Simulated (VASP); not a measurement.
# A slab model of Hf(0001)

Aim: model Hf(0001) by a slab and find how far its highest filled level lies below the vacuum.

Calculated with VASP 6.6.1; PBE; plane waves and PAW (Hf).

### Step 1. The starting structure

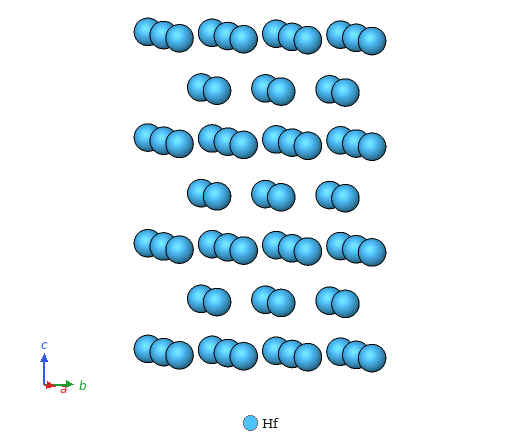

The starting structure, seen from the side, with the c axis up (hafnium blue). 2×3×1 cells are drawn. Some periodic images of atoms are drawn too.

The cell holds 7 atoms: 7 Hf. Its edges and angles: a = 3.200 Å, b = 3.200 Å, c = 33.187 Å, α = 90.0°, β = 90.0°, γ = 60.0°. Vacuum lies along c.

### Step 2. Potential and states of the slab

A static run writes the electrostatic potential without exchange and correlation (LVHAR), which is flat in the vacuum and gives the level to count from. The dipole correction cancels the field that unlike faces would set up across the vacuum.

Contents of INCAR:

```
SYSTEM = Hf
PREC = Normal
ENCUT = 300
EDIFF = 1E-06
NELM = 120
ISMEAR = -1
SIGMA = 0.1
LREAL = .FALSE.
ALGO = Fast
GGA = PE
NBANDS = 32
LORBIT = 11
LWAVE = .FALSE.
LCHARG = .TRUE.
IDIPOL = 3
LDIPOL = .TRUE.
DIPOL = 0.5 0.5 0.5
LVHAR = .TRUE.
LVACPOTAV = .TRUE.
LELF = .TRUE.
NEDOS = 1500
```

Contents of POSCAR:

```
Hf
1.0
    3.2000000000      0.0000000000      0.0000000000
    1.6000000000      2.7712812921      0.0000000000
    0.0000000000      0.0000000000     33.1872000000
Hf
7
Direct
    0.0000000000      0.0000000000      0.2711888921
    0.6666666667      0.6666666667      0.3474592614
    0.0000000000      0.0000000000      0.4237296307
    0.6666666667      0.6666666667      0.5000000000
    0.0000000000      0.0000000000      0.5762703693
    0.6666666667      0.6666666667      0.6525407386
    0.0000000000      0.0000000000      0.7288111079
```

Contents of KPOINTS:

```
Automatic mesh
0
Gamma
15 15 1
0 0 0
```

The projector-augmented-wave data sets are Hf (PBE family, release 64).

On the command line:

```
$ mpirun -np 2 vasp_std
```

What it wrote:

```text
[banner, memory and clock lines left out]
running    2 mpi-ranks, on    1 nodes
 distrk:  each k-point on    2 cores,    1 groups
 distr:  one band on    1 cores,    2 groups

 POSCAR found type information on POSCAR Hf
 POSCAR found :  1 types and       7 ions
 LDA part: xc-table for (Slater+PW92), standard interpolation
 POSCAR, INCAR and KPOINTS ok, starting setup
 FFT: planning ... GRIDC
 FFT: planning ... GRID_SOFT
 FFT: planning ... GRID
 WAVECAR not read
 entering main loop
       N       E                     dE             d eps       ncg     rms          rms(c)
DAV:   1     0.220681782900E+02    0.22068E+02   -0.64691E+03  1728   0.419E+02
DAV:   2    -0.638788414761E+02   -0.85947E+02   -0.77472E+02  2480   0.936E+01
DAV:   3    -0.721521005006E+02   -0.82733E+01   -0.78104E+01  2248   0.267E+01
DAV:   4    -0.725807711945E+02   -0.42867E+00   -0.42394E+00  2760   0.605E+00
DAV:   5    -0.725965227864E+02   -0.15752E-01   -0.15737E-01  2736   0.109E+00    0.238E+01
RMM:   6    -0.115359747336E+03   -0.42763E+02   -0.48327E+01  2687   0.127E+01    0.213E+01
RMM:   7    -0.932811456480E+02    0.22079E+02   -0.18671E+01  2173   0.932E+00    0.194E+01
RMM:   8    -0.731618365332E+02    0.20119E+02   -0.77427E+00  2199   0.667E+00    0.107E+01
RMM:   9    -0.682950557697E+02    0.48668E+01   -0.16409E+00  2057   0.341E+00    0.550E+00
RMM:  10    -0.680987849027E+02    0.19627E+00   -0.44056E-01  2397   0.178E+00    0.380E+00
RMM:  11    -0.679173403506E+02    0.18144E+00   -0.19536E-01  2423   0.119E+00    0.272E+00
RMM:  12    -0.677626006563E+02    0.15474E+00   -0.33411E-01  2243   0.163E+00    0.445E-01
RMM:  13    -0.677650924481E+02   -0.24918E-02   -0.78992E-02  2657   0.711E-01    0.278E-01
RMM:  14    -0.677668348249E+02   -0.17424E-02   -0.80802E-03  2485   0.230E-01    0.213E-01
RMM:  15    -0.677654210693E+02    0.14138E-02   -0.48730E-03  2240   0.200E-01    0.133E-01
RMM:  16    -0.677656087775E+02   -0.18771E-03   -0.22431E-03  2655   0.108E-01    0.132E-01
RMM:  17    -0.677654969287E+02    0.11185E-03   -0.34916E-04  2369   0.481E-02    0.705E-02
RMM:  18    -0.677654808536E+02    0.16075E-04   -0.32649E-04  2139   0.542E-02    0.278E-02
RMM:  19    -0.677654783597E+02    0.24939E-05   -0.54903E-05  2401   0.208E-02    0.852E-03
RMM:  20    -0.677655565318E+02   -0.78172E-04   -0.28486E-05  2387   0.130E-02    0.865E-03
RMM:  21    -0.677655773940E+02   -0.20862E-04   -0.11779E-05  2384   0.696E-03    0.619E-03
RMM:  22    -0.677656039562E+02   -0.26562E-04   -0.83880E-06  2241   0.643E-03    0.318E-03
RMM:  23    -0.677656047607E+02   -0.80449E-06   -0.12765E-06  1615   0.286E-03
|                                                                             |
|           W    W    AA    RRRRR   N    N  II  N    N   GGGG   !!!           |
|           W    W   A  A   R    R  NN   N  II  NN   N  G    G  !!!           |
|           W    W  A    A  R    R  N N  N  II  N N  N  G       !!!           |
|           W WW W  AAAAAA  RRRRR   N  N N  II  N  N N  G  GGG   !            |
|           WW  WW  A    A  R   R   N   NN  II  N   NN  G    G                |
|           W    W  A    A  R    R  N    N  II  N    N   GGGG   !!!           |
|                                                                             |
|     Did not find any points to average over, which means that no vacuum     |
|     field-free region was found. Please increase the size of  your cell     |
|     in the dimension of the dipole correction to obtain accurate            |
|     workfunction values.                                                    |
|                                                                             |

   1 F= -.67765605E+02 E0= -.67620797E+02  d E =-.289616E+00
```

Elapsed: 67 s, on 2 MPI ranks of AMD EPYC 7R43, shared host; peak memory 0.29 GiB; 2.2 min of CPU time.

The logs omit lines about the potential files and the build; timing stands in the text.

From OUTCAR (step 2):

```text
ion  position               nearest neighbor table
   1  0.000  0.000  0.271-   2 3.13   2 3.13   2 3.13
   2  0.667  0.667  0.347-   1 3.13   3 3.13   1 3.13   3 3.13   1 3.13   3 3.13
   3  0.000  0.000  0.424-   4 3.13   2 3.13   4 3.13   2 3.13   4 3.13   2 3.13
   4  0.667  0.667  0.500-   3 3.13   5 3.13   3 3.13   5 3.13   3 3.13   5 3.13
   5  0.000  0.000  0.576-   4 3.13   6 3.13   4 3.13   6 3.13   4 3.13   6 3.13
   6  0.667  0.667  0.653-   7 3.13   5 3.13   7 3.13   5 3.13   7 3.13   5 3.13
   7  0.000  0.000  0.729-   6 3.13   6 3.13   6 3.13

  LATTYP: Found a hexagonal cell.
 ALAT       =     3.2000000000
 C/A-ratio  =    10.3710000000

 Subroutine GETGRP returns: Found 12 space group operations
 (whereof 12 operations were pure point group operations)

The static configuration has the point symmetry D_3h.

 Found     27 irreducible k-points:

   k-points           NKPTS =     27   k-points in BZ     NKDIM =     27   number of bands    NBANDS=     32

   dimension x,y,z NGX =    14 NGY =   14 NGZ =  144
   dimension x,y,z NGXF=    28 NGYF=   28 NGZF=  288

   ENCUT  =  300.0 eV  22.05 Ry    4.70 a.u.   4.52  4.52 46.87*2*pi/ulx,y,z

   NELECT =      28.0000    total number of electrons

 k-points in reciprocal lattice and weights: Automatic mesh
   0.00000000  0.00000000  0.00000000       0.004
   0.06666667  0.00000000  0.00000000       0.027
   0.13333333  0.00000000  0.00000000       0.027
   0.20000000  0.00000000  0.00000000       0.027
   0.26666667  0.00000000  0.00000000       0.027
   0.33333333  0.00000000  0.00000000       0.027
   0.40000000 -0.00000000  0.00000000       0.027
   0.46666667 -0.00000000  0.00000000       0.027
   0.13333333  0.06666667  0.00000000       0.027
[...]
-0.40000000  0.26666667  0.00000000       0.053
  -0.33333333  0.33333333  0.00000000       0.009

 dipolmoment           0.000000      0.000000     -0.000000 electrons x Angstroem

 average (electrostatic) potential at core
       1 -40.7229       2 -40.2455       3 -40.2644       4 -40.3178       5 -40.2644
       6 -40.2455       7 -40.7229

 E-fermi :   0.8287

 k-point     1 :       0.0000    0.0000    0.0000
  band No.  band energies     occupation
    ...
      5      -3.7367      2.00000
      6      -3.1580      2.00000
      7      -2.8822      2.00000
      8       0.7241      1.48013
      9       0.7837      1.22158
     10       0.9961      0.31587
     11       1.1355      0.08887
     12       1.4129      0.00579
     13       1.4142      0.00571
     14       1.8761      0.00006
    ...

 k-point     2 :       0.0667    0.0000    0.0000
  band No.  band energies     occupation
    ...
      6      -3.0253      2.00000
      7      -2.7489      2.00000
      8       0.6618      1.68292
      9       0.7232      1.48341
     10       0.9024      0.64754
     11       1.0133      0.27266
     12       1.2545      0.02792
     13       1.3690      0.00897
     14       1.6723      0.00043
     15       1.7025      0.00032
    ...

 k-point     3 :       0.1333    0.0000    0.0000
  band No.  band energies     occupation
    ...
      8       0.4073      1.97087
      9       0.4097      1.97017
     10       0.7425      1.40606
     11       0.7485      1.38077
     12       0.9101      0.61399
     13       1.1565      0.07266
     14       1.3098      0.01616
     15       1.3192      0.01471
     16       1.4630      0.00351
     17       1.6810      0.00040
    ...

  Total       -3.1824870     -3.1824870     -3.4289306      0.0000000     -0.0000000     -0.0000000
  in kB      -17.3251108    -17.3251108    -18.6667228      0.0000000     -0.0000000     -0.0000000
  external PRESSURE =     -17.7723148 kB  Pullay stress =       0.0000000 kB

  energy-cutoff  :      300.00
  volume of cell :      294.31
      direct lattice vectors                 reciprocal lattice vectors
     3.200000000  0.000000000  0.000000000     0.312500000 -0.180421959  0.000000000
     1.600000000  2.771281292  0.000000000     0.000000000  0.360843918  0.000000000
     0.000000000  0.000000000 33.187200000     0.000000000  0.000000000  0.030132099

 POSITION                                       TOTAL-FORCE (eV/Angst)
 -----------------------------------------------------------------------------------
      0.00000      0.00000      9.00000         0.000000      0.000000      0.663622
      3.20000      1.84752     11.53120        -0.000000      0.000000     -0.733546
      0.00000      0.00000     14.06240         0.000000      0.000000      0.128056
      3.20000      1.84752     16.59360        -0.000000     -0.000000     -0.000000
      0.00000      0.00000     19.12480         0.000000      0.000000     -0.128056
      3.20000      1.84752     21.65600        -0.000000      0.000000      0.733546
      0.00000      0.00000     24.18720         0.000000     -0.000000     -0.663622
 -----------------------------------------------------------------------------------
    total drift:                                0.000000      0.000000      0.000000

  FREE ENERGIE OF THE ION-ELECTRON SYSTEM (eV)
  ---------------------------------------------------
  free  energy   TOTEN  =       -67.7656047607 eV

  energy  without entropy=      -67.4759892499  energy(sigma->0) =      -67.62079701

 vacuum level on the upper side and lower side of the slab         5.194         5.194

 total charge
# of ion       s       p       d       tot
------------------------------------------
    1        0.630   0.359   1.880   2.869
    2        0.609   0.485   1.981   3.074
    3        0.613   0.482   1.991   3.086
    4        0.613   0.477   1.990   3.080
    5        0.613   0.482   1.991   3.086
    6        0.609   0.485   1.981   3.074
    7        0.630   0.359   1.880   2.869
--------------------------------------------------
tot          4.318   3.128  13.692  21.139

[... 3 further parts left out ...]
```

The data set Hf keeps the semicore shell frozen, which is cheaper and a little less accurate.

Numbers from this step:

| Item | Value |
| --- | --- |
| electronic cycles | 23 |
| electrons | 28 |
| free energy (TOTEN) | -67.7656 eV |
| energy at zero smearing | -67.6208 eV |
| Fermi energy | 0.8287 eV |
| metallic | yes |
| DOS at the Fermi level | 8.769 states/eV/cell |
| dipole moment | 0, 0, 0 e·Å |
| vacuum levels | 5.194, 5.194 eV |
| work functions of the upper and lower face | 4.365, 4.365 eV |

The density of states has structure finer than the step of the table below, so its rows give means over 1 eV, whole bins alone (the curve runs from -8.16 to 7.08 eV). Peaks (eV: height): total -0.9: 10.4, 1.1: 12.3; Hf s -3.5: 1.51; Hf p -0.8: 1.38, 1.1: 1.56; Hf d -0.9: 6.47, 1.1: 8.43.

Table of density of states by energy, zero at the Fermi level; means over each step; values in states/eV/cell:

```
energy (eV)  total    Hf s     Hf p    Hf d
         -7  0.220   0.140  0.00667  3.1e-4
         -6  0.726   0.428   0.0519  0.0114
         -5   1.26   0.656    0.141  0.0747
         -4   2.51    1.01    0.288   0.514
         -3   4.86    1.26    0.450    1.95
         -2   5.45   0.525    0.505    3.16
         -1   9.11   0.235     1.18    5.69
          0   8.93   0.130     1.20    5.45
          1   10.9   0.153     1.30    7.52
          2   7.53  0.0588    0.393    6.01
          3   5.64  0.0580    0.310    4.21
          4   3.27  0.0582    0.187    2.51
          5   2.99  0.0703    0.128    2.45
          6  0.594  0.0113   0.0319   0.493
```

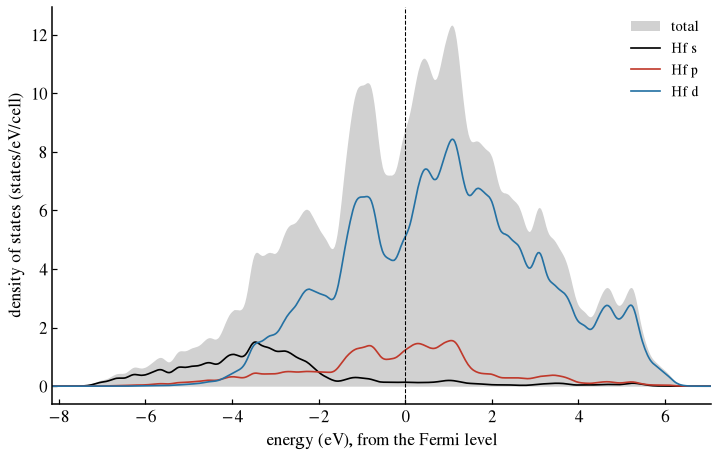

Density of states, plotted against energy.

The planar average of the electrostatic potential oscillates, so the rows of the table below give means over windows of 2.54 Å about each position, cut where the curve ends. Its maxima inside the range that stand out by 2 % of the span (Å: eV): 10.3: -0.363, 12.8: -0.632, 15.3: -0.675, 17.9: -0.675, 20.4: -0.632, 22.9: -0.363. Its minima: 9.0: -9.61, 11.5: -9.44, 14.1: -9.38, 16.6: -9.45, 19.1: -9.38, 21.7: -9.44, 24.2: -9.61.

Zero at the Fermi level. The planar average of the electrostatic potential by height; means over each step:

```
height (Å)  planar average of the electrostatic potential (eV)
      1.27                                                4.37
      3.81                                                4.37
      6.35                                                3.83
      8.89                                               -5.11
     11.43                                               -5.09
     13.97                                               -5.15
     16.51                                               -5.20
     19.05                                               -5.15
     21.59                                               -5.10
     24.13                                               -5.20
     26.67                                                3.59
     29.21                                                4.36
     31.75                                                4.37
```

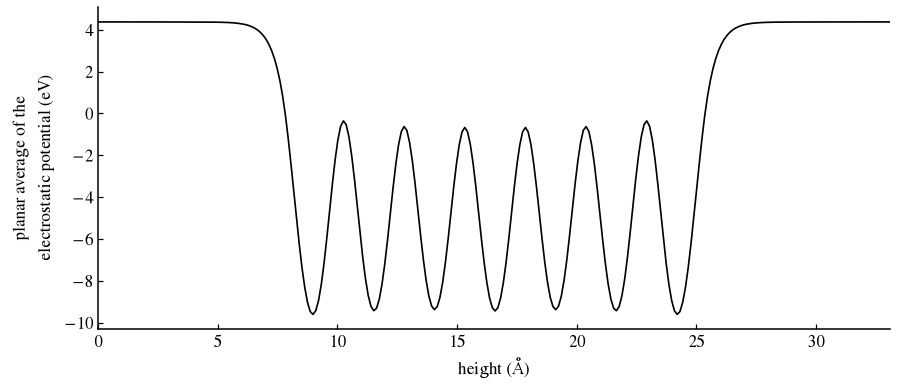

Planar average of the electrostatic potential, plotted against height.

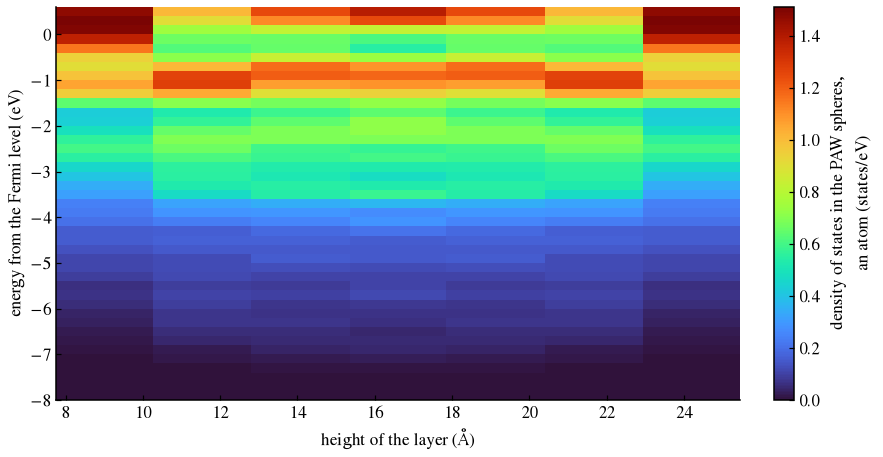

Density of states in the PAW spheres, an atom over height of the layer and energy from the Fermi level.

Force by atom:

```
atom  x (eV/Å)  y (eV/Å)  z (eV/Å)   size
 Hf1     0.000     0.000     0.664  0.664
 Hf2     0.000     0.000    -0.734  0.734
 Hf3     0.000     0.000     0.128  0.128
 Hf4     0.000     0.000     0.000  0.000
 Hf5     0.000     0.000    -0.128  0.128
 Hf6     0.000     0.000     0.734  0.734
 Hf7     0.000     0.000    -0.664  0.664
```

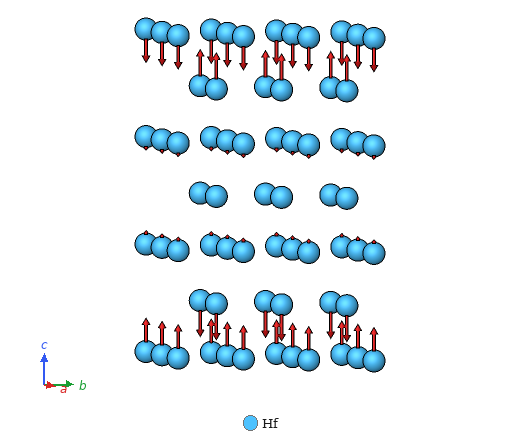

Force as arrows, the longest 0.734 eV/Å. 2×3×1 cells are drawn. Some periodic images of atoms are drawn too.

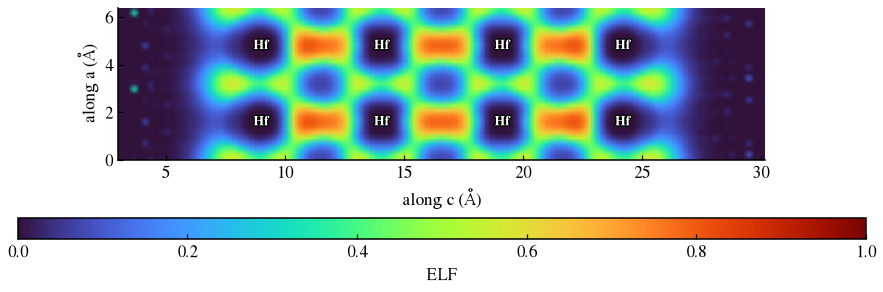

ELF in the ca plane at fractional y = 0.000, with atoms of Hf within 0.2 Å of it. It is the smooth field of the valence electrons, not physical close to the nuclei. The map starts off the cell's origin, so that atoms lie inside it. The far vacuum is left out of the map.

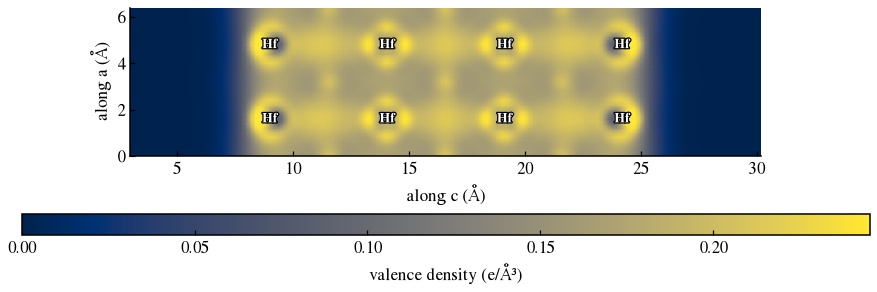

Valence density in the ca plane at fractional y = 0.000, with atoms of Hf within 0.2 Å of it. It is the smooth field of the valence electrons, not physical close to the nuclei. The map starts off the cell's origin, so that atoms lie inside it. The far vacuum is left out of the map.

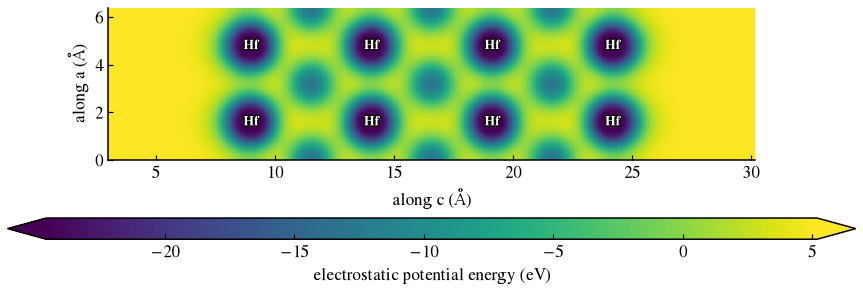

Electrostatic potential energy in the ca plane at fractional y = 0.000, with atoms of Hf within 0.2 Å of it. With pseudopotentials it is smooth inside the atoms' cores, unlike the true potential. The map starts off the cell's origin, so that atoms lie inside it. The far vacuum is left out of the map.

The map of layer states is cut here 0.5 eV above the Fermi level, so it leaves out the states above that.

The vacuum level lies 4.37 eV above the Fermi level at the upper face; both faces agree, as the slab has next to no dipole.

The program found no field-free point at its default tolerance, but its printed level agrees with the flat part of the planar average.

On this mesh the fine structure of the density of states is sampling noise, and high empty states may be cut by the number of bands.

### Step 3. Derived quantities

This step: slab, PBE; plane waves and PAW (VASP 6.6.1).

Derived from the runs above.

### Step 4. Outcome

| Item | Value |
| --- | --- |
| work function of the clean slab | 4.37 eV |

What this shows: The work function is 4.37 eV at both faces. Spin-orbit coupling is left out, which matters for the heavy elements here. No atom was relaxed. The cell in the plane was kept as given and was not relaxed here.

[Lines on the potential files, build, host, timing and source positions are cut from VASP's logs without a mark.]

[Logs are printed without paths, hosts, clocks, repeated set-up lines and the standing remarks that a program may print on its own settings, such as how far it seeks lower states.]

[Hosts, paths, dates, database ids (printed as entryN), source tags and the programs' standing remarks are cut or masked in the printed files.]

[Runs that stopped without an error message from VASP are left out.]

[In band tables of VASP the shares of atoms and orbitals are scaled to a sum of 1 inside the atoms' spheres.]
